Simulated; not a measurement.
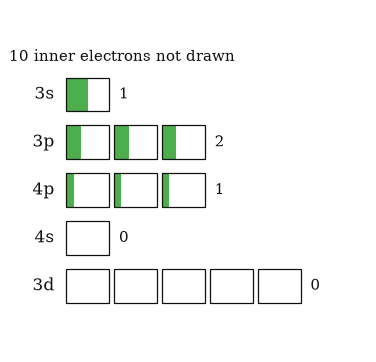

Figure 1. The outer shells as the input fills them: a box for each of the 2l + 1 orbitals, shaded by the share of the shell that is filled, with the electron count at the right.

# Run report: P⁺, atomic calculation

The phosphorus ion P⁺ in the configuration [Ne] 3s1 3p2 4p1 (high spin). Computed at this level: scalar-relativistic Kohn-Sham, Wu-Cohen GGA, spin-polarised, spherical densities, finite nucleus (the in-house radial solver).

Results in brief:

- outcome: converged
- total energy: −340.630099 hartree
- kinetic energy: 341.758659 hartree
- electron–nucleus energy: −804.388829 hartree
- Hartree energy: 144.348791 hartree
- exchange–correlation energy: −22.348721 hartree
- radius at density 0.001 e/bohr³: 4.57 bohr
- SCF iterations: 21
- hardware: 1 CPU thread, shared host

Input:
```
Z 15
configuration [Ne] 3s1 3p2 4p1 4s0 3d0
relativity scalar-relativistic
functional wc,pbe
spin polarised
nucleus finite rms 3.1889 fm
c 137.035999084
```

Energies in input and log are in hartree, lengths in bohr (the nuclear radius in fm).

The run was one of a batch that the task file lists, launched with:
```bash
python <driver script> task.json out
```

The program's output:
```
1s      1   1.0000         -77.25091923
2s      1   1.0000          -7.07660707
2p      1   3.0000          -5.27125269
3s      1   1.0000          -1.12149976
3p      1   2.0000          -0.76192772
4p      1   1.0000          -0.20748628
4s      1   0.0000          -0.28115109
3d      1   0.0000          -0.30543598
1s      2   1.0000         -77.23112361
2s      2   1.0000          -7.05151833
2p      2   3.0000          -5.24210077
3s      2   0.0000          -0.89566561
3p      2   0.0000          -0.51784572
4p      2   0.0000          -0.09098296
4s      2   0.0000          -0.12601520
3d      2   0.0000          -0.07240528
Etot -340.63009936412936
Ekin 341.75865904921864
Encl -804.3888285243988
Eh 144.3487910310662
Exc -22.34872092001536
err 1.2283020322397163e-09
it 21
```

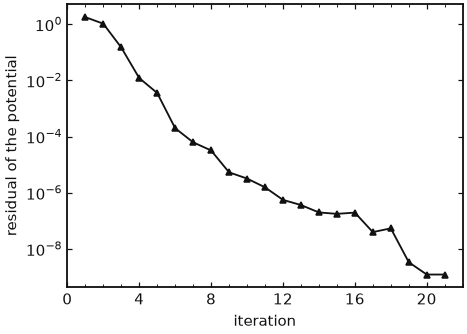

Figure 2. Convergence: residual of the potential against the iteration. The residual falls almost steadily, with no more than small rises or pauses. It goes from 1.8 to 1.2×10⁻⁹ in 21 steps.

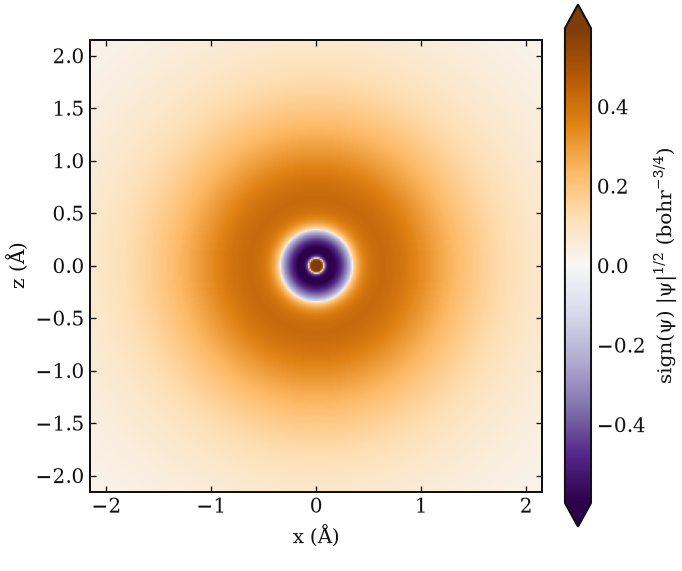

Figure 3. One occupied orbital of up spin is shown. In the xz plane through the nucleus, the colour gives the signed square root of ψ. (1 bohr = 0.529 Å.) The radial function comes from the spherical calculation and is multiplied by a real spherical harmonic; the overall sign is chosen so that the largest lobe of P(r) is positive; at the scalar-relativistic level it is the large component. It is 3s of up spin. It has no angular node and 2 radial nodes, at r = 0.138 and 0.652 bohr. The outermost maximum of P² lies at 1.51 bohr, ⟨r⟩ = 1.73 bohr, 90 % of the charge lies within 2.57 bohr, and the eigenvalue is −30.5 eV, with 1 electron in the shell for this spin.

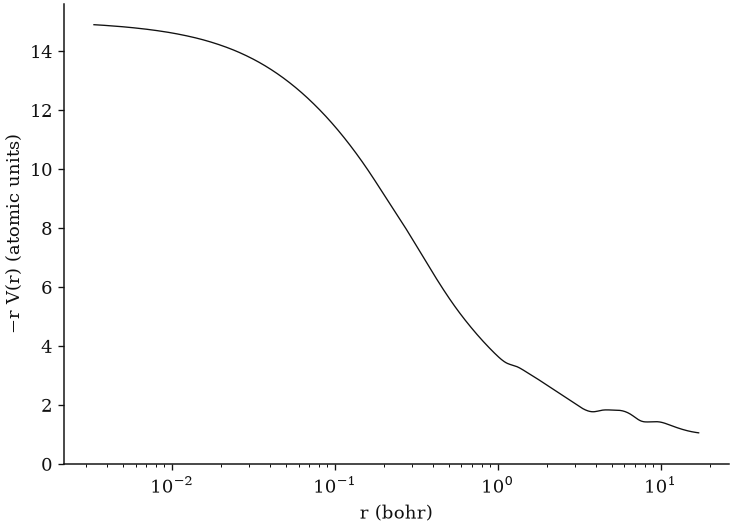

Figure 4. The screened charge −r V(r) of the Kohn-Sham potential of spin up. Close to the nucleus it reaches 14.9, near the nuclear charge 15; inside the finite nucleus, left of the plot, it would fall to zero. It falls through 8, midway between the nuclear and the ionic charge, at r = 0.27 bohr, and stands at 1.05 at the end of the plot (r = 17 bohr); the net charge is +1. The exact potential would level off one unit above the net charge.

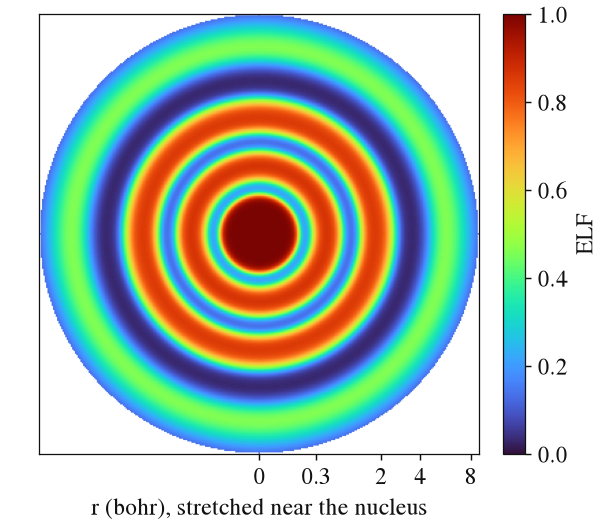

Figure 5. The electron localisation function as a disc about the nucleus, with the radius drawn as r to the power 0.4. Rings of low ELF, its minima, lie near r = 0.18, 1.0 and 3.6 bohr and part the shells. Its maxima away from the nucleus lie near 0.47 bohr (0.86), 1.8 bohr (0.85) and 6.0 bohr (0.46).

Timing: the run behind this took 0.14 s of wall time on one thread (processor not recorded).
